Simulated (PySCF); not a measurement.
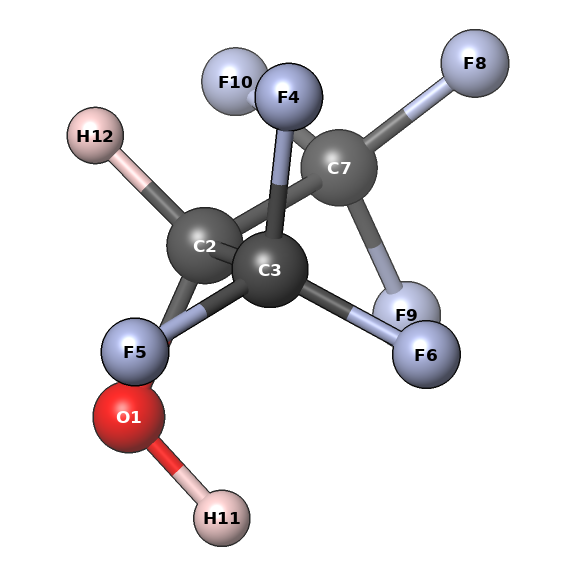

C2 lies behind C3. The molecule seen a little off the C3–C2 bond, C3 in front. Depth is shown by fading: the farther an atom, the more it takes the colour of the background. Geometry: a frame of a GFN2-xTB molecular-dynamics simulation, not a minimum.

**What is the torsion angle F4–C3–C2–O1? The sign is positive where the front bond must turn clockwise to cover the back bond.**

−160°, antiperiplanar (anti). The bonds about C3–C2 are staggered.

Timing: the PBE0/pcSseg-1 NMR shielding run behind this (12 atoms in its input) needed 20 s (wall time) on one thread of Arm Neoverse V1, with a peak memory of 0.83 GiB. The host was shared, so the time is rough.
